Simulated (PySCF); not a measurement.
# NiN4H12 (+2): ligand-field states

Aim: compute the ligand-field states of NiN4H12 (+2).

Computed with PySCF 2.14.0 and routines of our own; the level stands in each step. Atoms count from 0.

## Step 1: The starting structure

17 atoms, charge 2, states of the metal's open shell are computed; geometry from: model geometry, bond lengths from ionic radii.

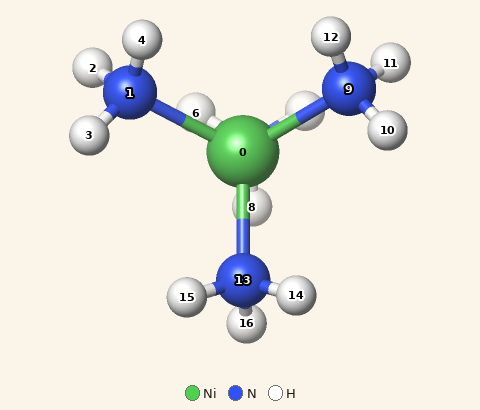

The starting geometry (nickel green, nitrogen blue, hydrogen white); sticks join atoms by distance alone.

## Step 2: Ligand-field states: state-averaged CASSCF

The job: settings as JSON, then the geometry in Å.

```
{"job": {"kind": "lf", "basis": {"metal": "x2c-TZVPall", "ligand": "x2c-SVPall"}, "nevpt": true}, "charge": 2, "metal": "Ni", "open_shell": "d8"}
Ni     0.000000     0.000000     0.000000
N      1.154700     1.154700     1.154701
H      0.995346     0.995346     2.149493
H      2.149493     0.995346     0.995346
H      0.995346     2.149493     0.995346
N     -1.154700    -1.154700     1.154701
H     -0.995346    -0.995346     2.149493
H     -2.149493    -0.995346     0.995346
H     -0.995346    -2.149493     0.995346
N     -1.154700     1.154700    -1.154701
H     -0.995346     0.995346    -2.149493
H     -2.149493     0.995346    -0.995346
H     -0.995346     2.149493    -0.995346
N      1.154700    -1.154700    -1.154701
H      0.995346    -0.995346    -2.149493
H      2.149493    -0.995346    -0.995346
H      0.995346    -2.149493    -0.995346
```

Method: state-averaged CASSCF of the metal d shell, SC-NEVPT2 on the averaged canonical orbitals, state-interaction spin-orbit coupling.

Command:

```bash
OMP_NUM_THREADS=1 python lf_run.py task.json out
```

This one command runs all jobs of the session in turn.

What it wrote:

```text
basis functions 164, electrons 66, active (8e, 5o)
stage 1: DIIS on the effective Fock matrix, level shift 0.30
cycle   1  E = -1742.6860212614  dE = -1.743e+03  max|g| = 3.962e-01
cycle   2  E = -1743.1663508353  dE = -4.803e-01  max|g| = 5.271e-01
cycle   3  E = -1742.3777719526  dE =  7.886e-01  max|g| = 1.013e+00
cycle   4  E = -1743.2436373123  dE = -8.659e-01  max|g| = 1.740e-01
cycle   5  E = -1743.3360138224  dE = -9.238e-02  max|g| = 7.978e-02
cycle   6  E = -1743.3514487877  dE = -1.543e-02  max|g| = 5.679e-02
cycle   7  E = -1743.3642534343  dE = -1.280e-02  max|g| = 3.055e-02
cycle   8  E = -1743.3671304531  dE = -2.877e-03  max|g| = 1.709e-02
cycle   9  E = -1743.3672438172  dE = -1.134e-04  max|g| = 6.211e-03
cycle  10  E = -1743.3669249409  dE =  3.189e-04  max|g| = 8.619e-03
cycle  11  E = -1743.3666430599  dE =  2.819e-04  max|g| = 1.213e-02
cycle  12  E = -1743.3661463997  dE =  4.967e-04  max|g| = 1.683e-02
cycle  13  E = -1743.3654126357  dE =  7.338e-04  max|g| = 2.305e-02
cycle  14  E = -1743.3638471945  dE =  1.565e-03  max|g| = 3.176e-02
cycle  15  E = -1743.3609103832  dE =  2.937e-03  max|g| = 4.339e-02
stage 2: quasi-Newton rotations from the point of smallest gradient
cycle  17  E = -1743.3674461524  dE = -2.023e-04  max|g| = 9.159e-03
cycle  18  E = -1743.3674676418  dE = -2.149e-05  max|g| = 5.319e-03
cycle  19  E = -1743.3674776659  dE = -1.002e-05  max|g| = 2.106e-04
cycle  20  E = -1743.3674777567  dE = -9.084e-08  max|g| = 8.633e-05
cycle  21  E = -1743.3674777700  dE = -1.326e-08  max|g| = 1.998e-05
cycle  22  E = -1743.3674777708  dE = -7.690e-10  max|g| = 4.908e-06
converged average energy = -1743.3674777708

 mult deg   label        CASSCF/cm-1   NEVPT2/cm-1
   3   3   3T1                 0.0           0.0
   3   3   3T2              3414.4        4935.6
   3   1   3A2              7394.2       10621.6
   1   3   1T2             16718.4       14872.4
   1   2   1E              17163.3       15251.9
   3   3   3T1             21261.0       19490.9
   1   3   1T2             25705.5       24307.8
   1   3   1T1             27479.9       26661.1
   1   1   1A1             27958.8       26896.9
   1   2   1E              28888.1       29291.7
   1   1   1A1             62848.7       55548.0

spin-orbit levels / cm-1
      0.00  x1  3T1 1.00
    400.19  x3  3T1 0.99
   1133.60  x2  3T1 0.95 3T2 0.05
   1315.96  x3  3T1 0.98
   5797.09  x3  3T2 0.99
   5912.20  x3  3T2 0.95
   5936.56  x1  3T2 0.95 3T1 0.05
   5936.57  x1  3T2 0.95 3T1 0.05
   6195.54  x1  3T2 1.00
  11642.26  x3  3A2 0.96
  15790.24  x3  1T2 0.94 3T1 0.04
  16050.93  x1  1E 0.95 3T1 0.05
  16050.95  x1  1E 0.95 3T1 0.05
  20285.46  x3  3T1 0.96 1T2 0.04
  20320.99  x1  3T1 0.95 1E 0.05
  20321.00  x1  3T1 0.95 1E 0.05
  20753.58  x3  3T1 1.00
  20995.58  x1  3T1 1.00
  25292.08  x3  1T2 1.00
  27626.75  x2  1T1 1.00
  27626.77  x1  1T1 1.00
  27864.47  x1  1A1 1.00
  30277.99  x2  1E 1.00
  56565.80  x1  1A1 1.00
```

Run time: 11 s. Hardware: 1 thread of Arm Neoverse V1, shared host; peak memory 0.36 GiB.

In short:

```csv
quantity,value
spin-orbit constant ζ,637 cm⁻¹
```

Powder susceptibility:

```csv
T (K),χT (cm³ K/mol),μ(eff)
2,0.022,0.42
5,0.055,0.66
10,0.110,0.94
20,0.220,1.33
30,0.331,1.63
50,0.551,2.10
75,0.826,2.57
100,1.092,2.96
150,1.548,3.52
200,1.866,3.86
250,2.070,4.07
300,2.201,4.20
```

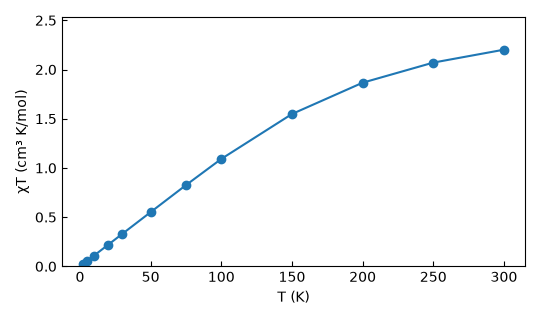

χT against temperature.

## Step 3: Ligand-field states: state-averaged CASSCF (angle to the S4 axis at 45°)

The job: settings as JSON, then the geometry in Å.

```
{"job": {"kind": "lf", "basis": {"metal": "x2c-TZVPall", "ligand": "x2c-SVPall"}, "nevpt": true, "reuse": true}, "charge": 2, "metal": "Ni", "open_shell": "d8"}
Ni     0.000000     0.000000     0.000000
N      1.000000     1.000000     1.414214
H      0.723990     0.723990     2.356571
H      2.007831     0.853684     1.357050
H      0.853684     2.007831     1.357050
N     -1.000000    -1.000000     1.414214
H     -0.723990    -0.723990     2.356571
H     -2.007831    -0.853684     1.357050
H     -0.853684    -2.007831     1.357050
N     -1.000000     1.000000    -1.414214
H     -0.723990     0.723990    -2.356571
H     -2.007831     0.853684    -1.357050
H     -0.853684     2.007831    -1.357050
N      1.000000    -1.000000    -1.414214
H      0.723990    -0.723990    -2.356571
H      2.007831    -0.853684    -1.357050
H      0.853684    -2.007831    -1.357050
```

Level: state-averaged CASSCF of the metal d shell, SC-NEVPT2 on the averaged canonical orbitals, state-interaction spin-orbit coupling.

What it wrote:

```text
basis functions 164, electrons 66, active (8e, 5o)
start from the orbitals of the previous structure
stage 1: DIIS on the effective Fock matrix, level shift 0.30
cycle   1  E = -1738.2723806947  dE = -1.738e+03  max|g| = 2.530e+00
cycle   2  E = -1742.9296261377  dE = -4.657e+00  max|g| = 5.590e-01
cycle   3  E = -1743.2844691298  dE = -3.548e-01  max|g| = 1.892e-01
cycle   4  E = -1743.2814792962  dE =  2.990e-03  max|g| = 1.747e-01
cycle   5  E = -1743.3091989344  dE = -2.772e-02  max|g| = 8.926e-02
cycle   6  E = -1743.3477754377  dE = -3.858e-02  max|g| = 4.816e-02
cycle   7  E = -1743.3469008511  dE =  8.746e-04  max|g| = 2.887e-02
cycle   8  E = -1743.3483238231  dE = -1.423e-03  max|g| = 3.265e-02
cycle   9  E = -1743.3482106947  dE =  1.131e-04  max|g| = 3.903e-02
cycle  10  E = -1743.3470210689  dE =  1.190e-03  max|g| = 4.818e-02
cycle  11  E = -1743.3447737074  dE =  2.247e-03  max|g| = 5.515e-02
cycle  12  E = -1743.3406567564  dE =  4.117e-03  max|g| = 6.358e-02
cycle  13  E = -1743.3344473262  dE =  6.209e-03  max|g| = 7.191e-02
cycle  14  E = -1743.3237653507  dE =  1.068e-02  max|g| = 7.929e-02
cycle  15  E = -1743.2996573370  dE =  2.411e-02  max|g| = 1.156e-01
stage 2: quasi-Newton rotations from the point of smallest gradient
cycle  17  E = -1743.3503106687  dE = -3.410e-03  max|g| = 4.688e-02
cycle  18  E = -1743.3510535415  dE = -7.429e-04  max|g| = 1.899e-02
cycle  19  E = -1743.3511525466  dE = -9.901e-05  max|g| = 9.007e-04
cycle  20  E = -1743.3511554855  dE = -2.939e-06  max|g| = 4.257e-04
cycle  21  E = -1743.3511558744  dE = -3.889e-07  max|g| = 6.694e-05
cycle  22  E = -1743.3511559025  dE = -2.809e-08  max|g| = 2.625e-05
cycle  23  E = -1743.3511559041  dE = -1.622e-09  max|g| = 6.187e-06
converged average energy = -1743.3511559041

 mult deg   label        CASSCF/cm-1   NEVPT2/cm-1
   3   1   3A2                 0.0           0.0
   3   2   3E               2787.1        4136.3
   3   2   3E               4287.0        6282.9
   3   1   3B2              7396.6       10785.3
   3   1   3B1              9213.3       13412.2
   1   1   1B1             16752.8       14735.4
   1   1   1B2             17147.0       15226.1
   1   2   1E              18995.2       18393.6
   1   1   1A1             20714.0       20093.0
   3   2   3E              21952.3       20748.3
   3   1   3A2             25901.9       26005.2
   1   2   1E              27224.6       26668.1
   1   2   1E              27961.3       27442.4
   1   1   1A1             28507.1       29048.2
   1   1   1B2             28556.8       29048.8
   1   1   1B1             30313.8       31759.6
   1   1   1A2             32867.8       33990.5
   1   1   1A1             33041.1       34262.6
   1   1   1A1             64888.9       58631.2

spin-orbit levels / cm-1
      0.00  x1  3A2 0.96
    103.31  x2  3A2 0.98
   3905.45  x1  3E 0.92 3E 0.07
   3968.12  x1  3E 0.88 3E 0.10
   4316.81  x1  3E 0.92 3E 0.06
   4363.78  x2  3E 0.97
   4459.20  x1  3E 0.93 3E 0.07
   6345.88  x1  3E 0.93 3E 0.07
   6454.85  x1  3E 0.89 3E 0.09
   6487.30  x2  3E 0.98
   6843.38  x1  3E 0.90 3E 0.07
   7001.69  x1  3E 0.94 3E 0.05
  10894.92  x2  3B2 0.94 3B1 0.05
  11101.12  x1  3B2 0.98
  13667.66  x1  3B1 0.95 1B2 0.04
  13774.35  x2  3B1 0.93 3B2 0.04
  14946.70  x1  1B1 0.96
  15511.11  x1  1B2 0.93 3B1 0.04
  18537.91  x2  1E 0.90 3E 0.07
  19952.72  x1  1A1 0.78 3E 0.20
  20772.08  x1  3E 0.98
  20772.47  x1  3E 0.98
  21153.36  x2  3E 0.93 1E 0.07
  21302.18  x1  3E 1.00
  21566.39  x1  3E 0.79 1A1 0.21
  26288.16  x1  3A2 0.97
  26294.03  x2  3A2 0.99
  26926.70  x2  1E 1.00
  27705.20  x2  1E 1.00
  29331.49  x1  1B2 1.00
```

It took 9.1 s on 1 thread of Arm Neoverse V1, shared host; peak memory 0.37 GiB.

Key values:

```csv
quantity,value
spin-orbit constant ζ,638 cm⁻¹
```

Powder susceptibility:

```csv
T (K),χT (cm³ K/mol),μ(eff)
2,0.047,0.61
20,0.466,1.93
100,1.410,3.36
300,1.583,3.56
```

## Step 4: Ligand-field states: state-averaged CASSCF (angle to the S4 axis at 50°)

The job: settings as JSON, then the geometry in Å.

```
{"job": {"kind": "lf", "basis": {"metal": "x2c-TZVPall", "ligand": "x2c-SVPall"}, "nevpt": true, "reuse": true}, "charge": 2, "metal": "Ni", "open_shell": "d8"}
Ni     0.000000     0.000000     0.000000
N      1.083350     1.083350     1.285575
H      0.866467     0.866467     2.258367
H      2.086020     0.931873     1.175535
H      0.931873     2.086020     1.175535
N     -1.083350    -1.083350     1.285575
H     -0.866467    -0.866467     2.258367
H     -2.086020    -0.931873     1.175535
H     -0.931873    -2.086020     1.175535
N     -1.083350     1.083350    -1.285575
H     -0.866467     0.866467    -2.258367
H     -2.086020     0.931873    -1.175535
H     -0.931873     2.086020    -1.175535
N      1.083350    -1.083350    -1.285575
H      0.866467    -0.866467    -2.258367
H      2.086020    -0.931873    -1.175535
H      0.931873    -2.086020    -1.175535
```

With the program's defaults for keys left out, this is: state-averaged CASSCF of the metal d shell, SC-NEVPT2 on the averaged canonical orbitals, state-interaction spin-orbit coupling.

What it wrote:

```text
basis functions 164, electrons 66, active (8e, 5o)
start from the orbitals of the previous structure
stage 1: DIIS on the effective Fock matrix, level shift 0.30
cycle   1  E = -1741.6133112026  dE = -1.742e+03  max|g| = 1.595e+00
cycle   2  E = -1743.2213179467  dE = -1.608e+00  max|g| = 3.841e-01
cycle   3  E = -1743.3433617533  dE = -1.220e-01  max|g| = 1.399e-01
cycle   4  E = -1743.3393024266  dE =  4.059e-03  max|g| = 9.979e-02
cycle   5  E = -1743.3467258635  dE = -7.423e-03  max|g| = 8.171e-02
cycle   6  E = -1743.3636377287  dE = -1.691e-02  max|g| = 1.978e-02
cycle   7  E = -1743.3631091148  dE =  5.286e-04  max|g| = 2.548e-02
cycle   8  E = -1743.3631795037  dE = -7.039e-05  max|g| = 2.304e-02
cycle   9  E = -1743.3635683159  dE = -3.888e-04  max|g| = 2.411e-02
cycle  10  E = -1743.3637897088  dE = -2.214e-04  max|g| = 2.183e-02
cycle  11  E = -1743.3638719694  dE = -8.226e-05  max|g| = 1.956e-02
cycle  12  E = -1743.3639461725  dE = -7.420e-05  max|g| = 1.760e-02
cycle  13  E = -1743.3640112904  dE = -6.512e-05  max|g| = 1.561e-02
cycle  14  E = -1743.3639949976  dE =  1.629e-05  max|g| = 1.442e-02
cycle  15  E = -1743.3639231613  dE =  7.184e-05  max|g| = 1.390e-02
cycle  16  E = -1743.3638432213  dE =  7.994e-05  max|g| = 1.554e-02
cycle  17  E = -1743.3638010711  dE =  4.215e-05  max|g| = 1.469e-02
cycle  18  E = -1743.3636274187  dE =  1.737e-04  max|g| = 1.435e-02
cycle  19  E = -1743.3633278397  dE =  2.996e-04  max|g| = 1.688e-02
cycle  20  E = -1743.3627120093  dE =  6.158e-04  max|g| = 2.272e-02
cycle  21  E = -1743.3612622161  dE =  1.450e-03  max|g| = 3.288e-02
stage 2: quasi-Newton rotations from the point of smallest gradient
cycle  23  E = -1743.3643637357  dE = -4.406e-04  max|g| = 6.971e-03
cycle  24  E = -1743.3643760925  dE = -1.236e-05  max|g| = 7.531e-03
cycle  25  E = -1743.3643926469  dE = -1.655e-05  max|g| = 1.961e-04
cycle  26  E = -1743.3643926990  dE = -5.206e-08  max|g| = 5.870e-05
cycle  27  E = -1743.3643927033  dE = -4.397e-09  max|g| = 1.231e-05
cycle  28  E = -1743.3643927037  dE = -3.586e-10  max|g| = 3.649e-06
converged average energy = -1743.3643927037

 mult deg   label        CASSCF/cm-1   NEVPT2/cm-1
   3   1   3A2                 0.0           0.0
   3   2   3E               1501.9        2195.8
   3   2   3E               3856.0        5609.9
   3   1   3B2              5578.3        8057.7
   3   1   3B1              8393.8       12101.0
   1   1   1B1             16919.6       14931.1
   1   1   1B2             17031.0       15158.4
   1   2   1E              17970.5       16787.7
   1   1   1A1             19233.7       18157.0
   3   2   3E              21624.0       20122.1
   3   1   3A2             23677.6       22846.7
   1   2   1E              26601.7       25527.1
   1   1   1B2             27154.4       26701.5
   1   2   1E              27610.4       26998.4
   1   1   1A1             28423.6       28259.2
   1   1   1A2             30333.2       30498.2
   1   1   1B1             29670.4       30601.1
   1   1   1A1             30837.8       31409.4
   1   1   1A1             63906.7       57108.1

spin-orbit levels / cm-1
      0.00  x1  3A2 0.91 3E 0.08
    143.73  x2  3A2 0.95 3E 0.04
   1989.87  x1  3E 0.97
   2122.84  x1  3E 0.89 3A2 0.06 3E 0.05
   2539.98  x2  3E 0.95 3A2 0.04
   2632.45  x1  3E 0.94 3E 0.03
   2798.30  x1  3E 0.96 3E 0.03
   5826.14  x1  3E 0.97
   5905.04  x2  3E 0.98
   5949.15  x1  3E 0.94 3E 0.03
   6061.80  x1  3E 0.94 3E 0.03
   6243.08  x1  3E 0.97 3E 0.03
   8311.63  x2  3B2 0.96
   8492.06  x1  3B2 0.97
  12475.11  x1  3B1 0.96
  12513.53  x2  3B1 0.96
  15172.22  x1  1B1 0.96 3E 0.03
  15481.52  x1  1B2 0.94
  17061.93  x2  1E 0.93 3E 0.04
  18246.49  x1  1A1 0.91 3E 0.06
  20261.98  x1  3E 0.97
  20270.36  x1  3E 0.97 1B1 0.03
  20547.17  x2  3E 0.96 1E 0.04
  20761.91  x1  3E 1.00
  20839.56  x1  3E 0.92 1A1 0.07
  23249.85  x2  3A2 0.98
  23287.63  x1  3A2 0.96
  25880.58  x2  1E 1.00
  27068.57  x1  1B2 1.00
  27340.90  x2  1E 1.00
```

Run time: 10 s. Hardware: 1 thread of Arm Neoverse V1, shared host; peak memory 0.37 GiB.

From this job:

```csv
quantity,value
spin-orbit constant ζ,637 cm⁻¹
```

Powder susceptibility:

```csv
T (K),χT (cm³ K/mol),μ(eff)
2,0.039,0.56
20,0.392,1.77
100,1.472,3.43
300,1.796,3.79
```

## Step 5: Ligand-field states: state-averaged CASSCF (angle to the S4 axis at 60°)

The job: settings as JSON, then the geometry in Å.

```
{"job": {"kind": "lf", "basis": {"metal": "x2c-TZVPall", "ligand": "x2c-SVPall"}, "nevpt": true, "reuse": true}, "charge": 2, "metal": "Ni", "open_shell": "d8"}
Ni     0.000000     0.000000     0.000000
N      1.224745     1.224745     1.000000
H      1.130603     1.130603     2.011274
H      2.207437     1.053290     0.787116
H      1.053290     2.207437     0.787116
N     -1.224745    -1.224745     1.000000
H     -1.130603    -1.130603     2.011274
H     -2.207437    -1.053290     0.787116
H     -1.053290    -2.207437     0.787116
N     -1.224745     1.224745    -1.000000
H     -1.130603     1.130603    -2.011274
H     -2.207437     1.053290    -0.787116
H     -1.053290     2.207437    -0.787116
N      1.224745    -1.224745    -1.000000
H      1.130603    -1.130603    -2.011274
H      2.207437    -1.053290    -0.787116
H      1.053290    -2.207437    -0.787116
```

Level: state-averaged CASSCF of the metal d shell, SC-NEVPT2 on the averaged canonical orbitals, state-interaction spin-orbit coupling.

What it wrote:

```text
basis functions 164, electrons 66, active (8e, 5o)
start from the orbitals of the previous structure
stage 1: DIIS on the effective Fock matrix, level shift 0.30
cycle   1  E = -1738.4171941009  dE = -1.738e+03  max|g| = 2.754e+00
cycle   2  E = -1742.9349732656  dE = -4.518e+00  max|g| = 5.420e-01
cycle   3  E = -1743.2990912847  dE = -3.641e-01  max|g| = 1.723e-01
cycle   4  E = -1743.3136021380  dE = -1.451e-02  max|g| = 1.651e-01
cycle   5  E = -1743.3420847726  dE = -2.848e-02  max|g| = 8.677e-02
cycle   6  E = -1743.3593288106  dE = -1.724e-02  max|g| = 4.166e-02
cycle   7  E = -1743.3612007532  dE = -1.872e-03  max|g| = 3.675e-02
cycle   8  E = -1743.3620787842  dE = -8.780e-04  max|g| = 3.788e-02
cycle   9  E = -1743.3622490942  dE = -1.703e-04  max|g| = 2.916e-02
cycle  10  E = -1743.3622556332  dE = -6.539e-06  max|g| = 3.343e-02
cycle  11  E = -1743.3619590017  dE =  2.966e-04  max|g| = 3.944e-02
cycle  12  E = -1743.3612744017  dE =  6.846e-04  max|g| = 4.468e-02
cycle  13  E = -1743.3603865454  dE =  8.879e-04  max|g| = 5.005e-02
cycle  14  E = -1743.3592731301  dE =  1.113e-03  max|g| = 5.116e-02
cycle  15  E = -1743.3573082194  dE =  1.965e-03  max|g| = 5.131e-02
stage 2: quasi-Newton rotations from the point of smallest gradient
cycle  17  E = -1743.3644266348  dE = -2.178e-03  max|g| = 1.943e-02
cycle  18  E = -1743.3645252211  dE = -9.859e-05  max|g| = 1.925e-02
cycle  19  E = -1743.3646356668  dE = -1.104e-04  max|g| = 4.355e-04
cycle  20  E = -1743.3646362271  dE = -5.603e-07  max|g| = 2.056e-04
cycle  21  E = -1743.3646363104  dE = -8.337e-08  max|g| = 5.468e-05
cycle  22  E = -1743.3646363171  dE = -6.645e-09  max|g| = 1.596e-05
cycle  23  E = -1743.3646363175  dE = -3.702e-10  max|g| = 2.607e-06
converged average energy = -1743.3646363175

 mult deg   label        CASSCF/cm-1   NEVPT2/cm-1
   3   2   3E                  0.0           0.0
   3   1   3A2              1847.7        2643.5
   3   1   3B2              2509.8        3696.0
   3   2   3E               4846.3        6970.1
   3   1   3B1              8038.0       11558.6
   1   1   1A1             15857.5       13270.4
   1   2   1E              16949.8       15089.2
   1   1   1B2             17747.4       16525.4
   3   1   3A2             20358.6       18395.0
   1   1   1B1             19428.7       18523.2
   3   2   3E              22782.6       21593.8
   1   1   1A2             25835.5       24672.9
   1   1   1B2             26307.7       24892.8
   1   2   1E              26621.6       25818.0
   1   1   1A1             27909.3       27842.4
   1   2   1E              29302.7       29088.2
   1   1   1A1             30187.2       30455.6
   1   1   1B1             29887.1       30511.0
   1   1   1A1             63578.1       56608.7

spin-orbit levels / cm-1
      0.00  x1  3E 0.97 3A2 0.03
    111.17  x1  3E 0.99
    475.40  x2  3E 0.95
    846.88  x1  3E 0.93 3B2 0.06
   1071.26  x1  3E 0.99
   3165.02  x1  3A2 0.93 3E 0.05
   3274.03  x2  3A2 0.95
   4371.59  x2  3B2 0.96
   4546.33  x1  3B2 0.94 3E 0.06
   7544.79  x1  3E 0.99
   7586.96  x1  3E 0.95 3B1 0.04
   7590.93  x2  3E 0.96
   7693.23  x1  3E 0.95 3A2 0.04
   7815.16  x1  3E 0.99
  12285.93  x2  3B1 0.96
  12316.89  x1  3B1 0.95 3E 0.03
  13883.10  x1  1A1 0.97
  15718.54  x2  1E 0.93 3A2 0.03
  17170.48  x1  1B2 0.95 3E 0.03
  18921.05  x1  1B1 0.90 3E 0.09
  19088.95  x1  3A2 0.97
  19150.67  x2  3A2 0.96 1E 0.04
  22098.98  x1  3E 0.97 1B2 0.03
  22245.50  x1  3E 0.91 1B1 0.09
  22321.06  x2  3E 0.99
  22565.43  x1  3E 1.00
  22569.85  x1  3E 0.98
  25353.13  x1  1A2 1.00
  25579.97  x1  1B2 1.00
  26520.27  x2  1E 1.00
```

Run time: 8.9 s. Hardware: 1 thread of Arm Neoverse V1, shared host; peak memory 0.37 GiB.

From this job:

```csv
quantity,value
spin-orbit constant ζ,637 cm⁻¹
```

Powder susceptibility:

```csv
T (K),χT (cm³ K/mol),μ(eff)
2,0.047,0.61
20,0.468,1.93
100,1.641,3.62
300,2.153,4.15
```

(Part 1 of 2 ends here.)
